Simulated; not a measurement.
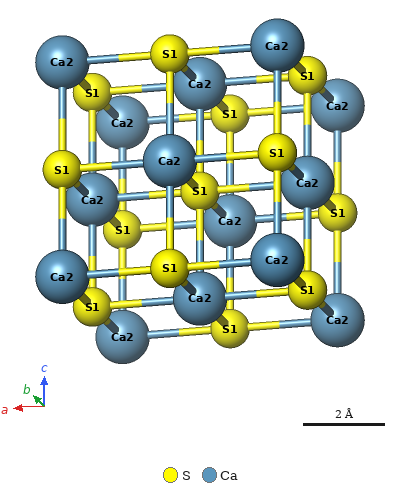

The structure as given in the input (ball-and-stick view of the cell 4 times as large as that of the calculation, set on its symmetry axes, seen at an oblique angle; atoms are numbered from 1 in the order of the input). Near neighbours in the crystal (not all of them lie inside the picture): S has 6 Ca at 2.79 Å; Ca has 6 S at 2.79 Å.

# Geometry relaxation of CaS

- system: CaS (Fm-3m, 2 atoms in the cell)
- method: DFT with r2SCAN, PAW plane waves, no spin polarisation

The structure is a generated one, with these elements put on the sites of a known structure type; it need not be a known phase. It belongs to a series of runs on one base structure; here: semilocal partner. Figures and captions count atoms from 1; the log counts them from 0 in places.

Input
```yaml
crystal:
  lattice:
    - [0.0, 2.786185, 2.786185]
    - [2.786185, 0.0, 2.786185]
    - [2.786185, 2.786185, 0.0]
  atoms:
    - { symbol: S, position: [0.5, 0.5, 0.5] }
    - { symbol: Ca, position: [0.0, 0.0, 0.0] }
  symmetry: { tolerance: 0.0003 }
kpoints:
  mp_grid: { grid: [8, 8, 8], shift: [0, 0, 0] }
magnetization:
  spin_polarized: false
scf:
  occupations: { method: fermi_dirac, width: 0.0981 }
  lower_state_search: "off"
hamiltonian:
  pseudopotentials: { kind: paw }
  xc: r2scan
basis:
  ecutwfc: 500
  fft_grid_basis: typed
relax:
  max_steps: 40
  f_tol: 0.03
output:
  forces: true
  stress: true
  eigenvalues: true
  bader: true
  populations: true
  elf: true
  write_potential: true
  volumetric_format: npy
  dos:
    e_range: [-12, 8]
    de: 0.05
    projected: { site_lists: { Ca: [Ca], S: [S] } }
  write_density: true
checkpoint:
  read: saved_state
```

Run on 2 threads of Arm Neoverse V1, 24 GiB of memory available, shared host.

Run as:
```bash
dft run input.yaml --threads 2 --pin off --max-ram 3584MiB --backend cpu --events-out ev --progress --plain --runs-dir out
```

What the program printed
```
Warning: output.stress: scf.convergence.dr2_threshold = 1e-7 eV (the SCF's general default) is looser than the 2e-10 eV advised for a printed stress (1e-10 eV for each atom of the cell: 2). What an SCF threshold leaves in a stress goes as its square root, and in the free energy as the threshold itself, and one threshold admits the most on a small cell: of the crystals measured, under no hybrid functional and no lock of the moments, on runs that ended without the residual-converged pass, on stresses that held no estimate of that error, the worst erred by over 100 MPa in a component at 1e-7 eV an atom and by under 5 at 1e-10. Every solve of this run answers to scf.convergence.dr2_threshold, and the tensor of one is reported: a single SCF on the reported geometry and on this run's grids (its basis.xc_grid and basis.ecutrho_ratio typed), with scf.convergence.dr2_threshold at 2e-10 eV or tighter, prints it and tightens no other solve. Else set scf.convergence.dr2_threshold to 2e-10 eV or tighter. The threshold is an SCF's pass mark: one that does not reach it within its budget of iterations ends unconverged, or closes short of it on a stop that the run arms, and scf.convergence.dr2_threshold's page says what that costs each kind of run
Engine: dft, aarch64-unknown-linux-gnu
Pseudopotentials: kind: paw
Pseudopotential: S, paw, valence charge 6, recommended cutoff 500 eV (meta_gga), S.paw
Pseudopotential: Ca, paw, valence charge 10, recommended cutoff 500 eV (meta_gga), Ca.paw
Functional definition: r2SCAN
  parameter k0 = 0.174
  parameter k1 = 0.065
  parameter a1 = 4.9479
  exchange = r2scan_x(k0 = k0, k1 = k1, a1 = a1)
  correlation = r2scan_c
Crystal: 2 atoms, lattice volume = 43.257 Å³
Basis set: ecut = 500 eV, 1067 PW (Γ), exchange–correlation on 120×120×120 points (64 copies of the dense FFT grid, shifted against one another)
Bands: 12, of which v1, the nominal top of the filled ones, is band 8 counted from 1 (7 counted from 0)
Symmetry: 48 space group operations
Space group: Fm-3m (ITA 225), of the structure as read, at distance tolerance 1.1e-3 Å
k-points: 29 of 512
Non-local potential: S, projectors of the file, l = 0: 2, l = 1: 2, l = 2: 2
Non-local potential: Ca, projectors of the file, l = 0: 3, l = 1: 2, l = 2: 2
PAW form: soft (Blöchl's): semilocal exchange-correlation on the pseudo side does not see the compensation charge
PAW frozen core: S, regenerated for the run's functional (the file was generated under x = pbe(κ = 0.804, μ = 0.2195149727645171), c = pbe(β = 0.06672455060314922))
PAW frozen core: Ca, regenerated for the run's functional (the file was generated under x = pbe(κ = 0.804, μ = 0.2195149727645171), c = pbe(β = 0.06672455060314922))
PAW one-centre angular grid: S, 302 points (default); XC on 160 Gauss nodes
PAW one-centre angular grid: Ca, 302 points (default); XC on 160 Gauss nodes
Initial density: read from a saved state, or passed on in memory by an earlier SCF of this step, an earlier step, the calling program or the single point that the run made first
Initial wavefunctions: pseudopotential atomic-orbital guess
Functional: x = r2scan, c = r2scan; τ floored in thin density (d = 2e-4 eV/Å³)
iter 1 solved again at ethr=4.36e-7 eV; its pass at ethr=3.10e-3 eV (dr2=6.97e-5 eV) is discarded
SCF iter   1: F=-2732.371374 eV  HF=-2732.370964 eV  |F-HF|=4.10e-4  |Δ(HF+E_count)|=         —  Δρ=8.47e-4  dr2=2.39e-5  dr2_τ=4.07e-4  ethr=4.36e-7  ⟨swp⟩=3.1  Hψ=3500  notcnv=0
preconditioner: auto → none  [insulator: Δε(μ)=2.638 eV  Ē_g=17.376 eV  σ=0.098 eV  W_gap=1.00  n_scr=14 (ndim 8)  ℏωp=21.1 eV  f_vac=0.000  D(μ)=0.00/eV (n_scr^D=0)  ε∞_Penn≈2.5]
SCF iter   2: F=-2732.371410 eV  HF=-2732.371354 eV  |F-HF|=5.66e-5  |Δ(HF+E_count)|=   3.89e-4  Δρ=4.35e-4  dr2=1.10e-5  dr2_τ=2.71e-5  ethr=1.50e-7  ⟨swp⟩=2.0  Hψ=580  notcnv=0
SCF iter   3: F=-2732.371412 eV  HF=-2732.371418 eV  |F-HF|=6.17e-6  |Δ(HF+E_count)|=   6.40e-5  Δρ=1.30e-4  dr2=1.01e-5  dr2_τ=1.65e-6  ethr=6.90e-8  ⟨swp⟩=2.0  Hψ=579  notcnv=0
SCF iter   4: F=-2732.371415 eV  HF=-2732.371416 eV  |F-HF|=8.58e-7  |Δ(HF+E_count)|=   1.41e-6  Δρ=4.48e-5  dr2=1.43e-6  dr2_τ=9.79e-8  ethr=6.33e-8  ⟨swp⟩=2.1  Hψ=431  notcnv=0
SCF iter   5: F=-2732.371416 eV  HF=-2732.371416 eV  |F-HF|=4.50e-10  |Δ(HF+E_count)|=   2.10e-7  Δρ=3.05e-6  dr2=4.42e-9  dr2_τ=3.46e-10  ethr=6.25e-10  ⟨swp⟩=7.0  Hψ=2152  notcnv=0
SCF 1 converged in 5 iterations: F = -2732.371416 eV  dr2 = 4.42e-9
  greatest PAW one-centre occupation: 0.995 electrons in one spin orbital (limit 2), on the Ca atom at site 1 (counted from 0), in its partial waves of l = 0
relax step   1: F+E_penalty+E_count = -2732.37141611 eV  Δ(F+E_penalty+E_count) = +0.000e0 eV  max|allowed force component| = 9.729e-30 eV/Å  Δτ_max = 0.0000 Å  (5 SCF iters, accepted)
Initial density: handed on by an earlier stage of this run
Initial wavefunctions: those handed on with the density
iter 1 solved again at ethr=2.76e-11 eV; its pass at ethr=3.10e-3 eV (dr2=4.41e-9 eV) is discarded
SCF iter   1: F=-2732.371416 eV  HF=-2732.371416 eV  |F-HF|=4.52e-10  |Δ(HF+E_count)|=         —  Δρ=3.05e-6  dr2=4.42e-9  dr2_τ=3.46e-10  ethr=2.76e-11  ⟨swp⟩=1.0  Hψ=2401  notcnv=0
preconditioner: auto → none  [insulator: Δε(μ)=2.635 eV  Ē_g=17.375 eV  σ=0.098 eV  W_gap=1.00  n_scr=14 (ndim 8)  ℏωp=21.1 eV  f_vac=0.000  D(μ)=0.00/eV (n_scr^D=0)  ε∞_Penn≈2.5]
SCF iter   2: F=-2732.371416 eV  HF=-2732.371416 eV  |F-HF|=5.89e-10  |Δ(HF+E_count)|=   1.53e-9  Δρ=1.33e-6  dr2=1.81e-10  dr2_τ=2.25e-10  ethr=2.76e-11  ⟨swp⟩=6.9  Hψ=1568  notcnv=0
SCF 2 converged in 2 iterations: F = -2732.371416 eV  dr2 = 1.81e-10
```

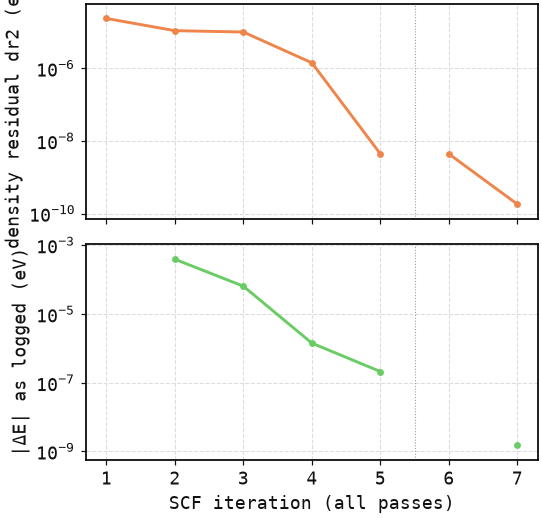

Convergence of the self-consistent field: density residual dr2 and size of the energy change against the SCF iteration. Dotted lines part the SCF passes that the log prints in full.

```
SCF converged after 2 iterations
Free energy (F): -2732.371416 eV
Harris-Foulkes:  -2732.371416 eV  (|F-HF|=5.89e-10)
Internal energy: -2732.371416 eV  (E = F + TS)
E sigma→0 (E₀):  -2732.371416 eV
Entropy (-TS):   -0.000000 eV (-0.000 meV/atom)
Fermi energy:    7.768649 eV
--- Per-component energies (eV) ---
  E_band       = -134.466566
  E_kinetic    = 388.305261
  E_local      = -793.195931  (includes V_loc(G=0)·N_el)
  E_nonlocal   = 91.276620
  E_hartree    = 260.527913
  E_xc         = -230.937957
  E_vxc        = -291.478057  (∫ρ·V_xc dr)
  E_paw        = -1473.406004  (= ΣΔE_a)
  E_vpaw       = -66.430109  (= ΣTr[D̂ρ^β])
  E_aug_tail   = -0.000003  (compensation charges beyond the density's cutoff)
  E_vtau       = 15.999734  (kinetic-family band-sum trace: ∫τ·v_τ [+ j·A + Jᵃ·Aᵃ] dr)
  E_ewald      = -974.610883
  E_core_change = -0.330432  (= ΣΔE_core)
  E_smearing   = -0.000000  (= −TS)
  E_closure    = -0.000000  (closes the sum)
  Σ components = -2732.371416   (vs F -2732.371416, Δ=0.00e0)
--- Forces (eV/Å), atoms counted from 1 ---
  atom   1  S      0.00000000    -0.00000000     0.00000000
  atom   2  Ca    -0.00000000     0.00000000     0.00000000
  max |Σ_I F_I| component: 3.21e-29 eV/Å
--- Stress (GPa, compression-positive) ---
        4.618544      -0.000000       0.000000
        0.000000       4.618544      -0.000000
        0.000000       0.000000       4.618544
  P = ⅓ Tr σ = 4.6185 GPa (46.185 kbar)
--- Band table (eV; the first three rows and the last of 29) ---
  k-point 0: bands = ["-34.0771", "-14.1834", "-14.1834", "-14.1834", "-5.5907", "6.4300", "6.4300", "6.4300", "11.0651", "11.0651", "11.0651", "11.7633"]
  k-point 1: bands = ["-34.0748", "-14.2184", "-14.1857", "-14.1857", "-5.4608", "5.7493", "6.1772", "6.1772", "11.1303", "11.3240", "11.3240", "12.2265"]
  k-point 2: bands = ["-34.0692", "-14.3007", "-14.1911", "-14.1911", "-5.1308", "4.4957", "5.6801", "5.6801", "11.3009", "11.9837", "11.9837", "13.3858"]
  k-point 28: bands = ["-34.0563", "-14.2948", "-14.2948", "-14.2629", "-4.7268", "4.5044", "4.5044", "4.7361", "11.8397", "11.8397", "13.2617", "13.7818"]
--- Relaxed structure (1 steps of the walk, 1 accepted, 0 SCFs on fresh bases) ---
  F+E_penalty+E_count = -2732.37141611 eV   max|allowed force component| = 9.729e-30 eV/Å
  atoms:
    - { symbol: S, position: [0.49999999999999994, 0.49999999999999994, 0.49999999999999994] }
    - { symbol: Ca, position: [0.0, 0.0, 0.0] }
--- Löwdin populations: 2 sites ---
  site symbol       q [e]
     0      S      7.3228
     1     Ca      8.4145
  spilling = 0.016421 (of n_electrons = 16.000000)
--- Bader charges: 2 sites ---
  site symbol  charge [e]  shift [e]
     0      S     -1.4974     0.0002
     1     Ca      1.4974     0.0002
  estimated error of the sums over rays = 2.1e-4 e
```

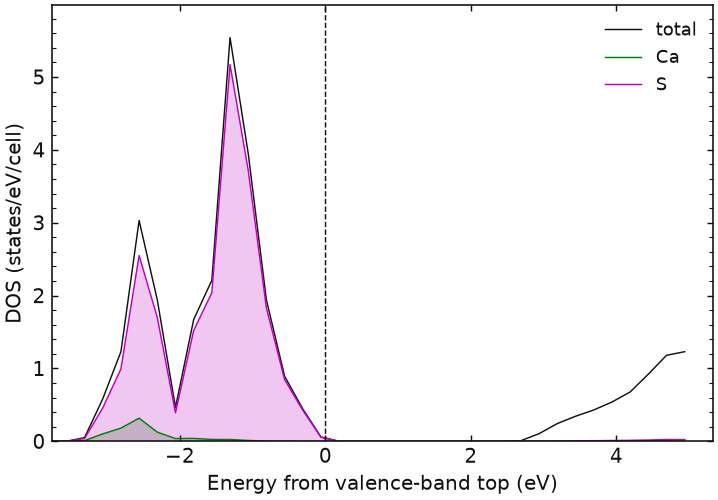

Density of states (projected on Löwdin-orthogonalised atomic shells), with energies from the valence-band top. There is a gap of 2.64 eV on the k-point mesh.

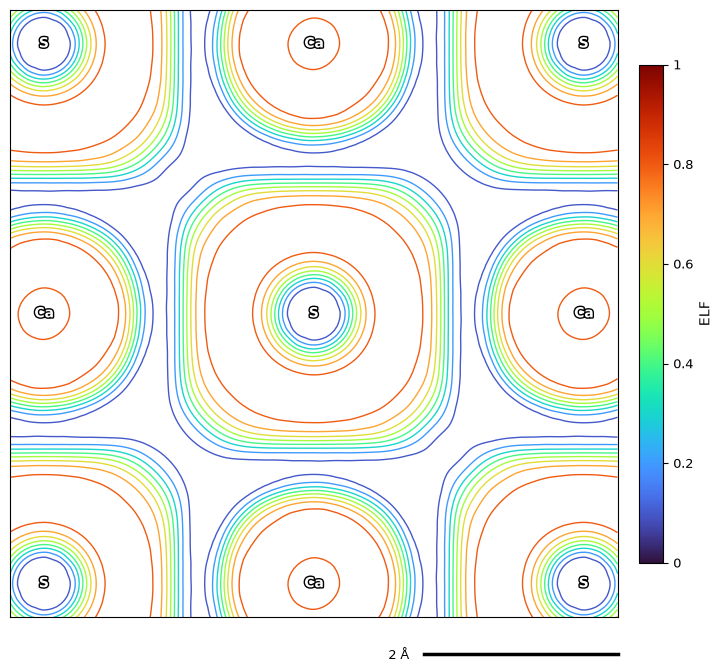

ELF on the (010) plane of the conventional cell. The plane passes through S and Ca nuclei. The strong features right at Ca lie inside the PAW spheres (semicore, d or f shells) and say nothing about bonding. The fields are those of the smooth PAW valence density.

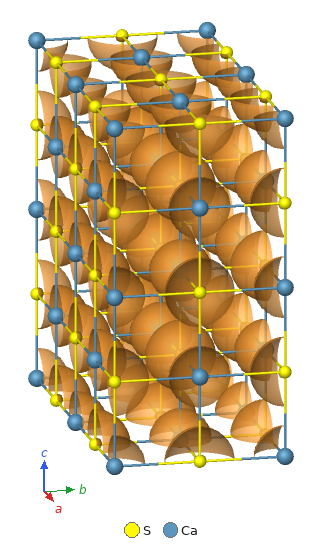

Isosurface of the valence pseudo-density at 0.4 e/Å³ (orange), seen slightly off an axis. Sticks mark near contacts. The outline is the cell set on symmetry axes. At this value the density breaks into separate islands; it holds about 70 % of the electrons treated as valence (semicore included). It is pinched off along the Ca–S (2.79 Å) contacts. On the grid the lowest density along these lines, outside the cores, is 0.19 e/Å³ (Ca–S, 2.79 Å).

Results in brief

- outcome: converged
- space group (tolerance 0.01 Å): Fm-3m (225)
- electrons treated: 16
- free energy: −2732.3714 eV
- Fermi energy: 7.769 eV
- pressure: 4.62 GPa
- final volume: 43.26 Å³
- electronic character: gap of 2.64 eV
- largest force (length of the vector): under 0.001 eV/Å
- wall time: 7.5 s (CPU time 15 s)
- peak memory: 0.43 GiB

Notes

The input already met the tolerances, so nothing moved. Warnings of the run: the SCF threshold is looser than advised for the printed stress.

Remarks

Warnings of the run: the SCF threshold is looser than advised for the printed stress.
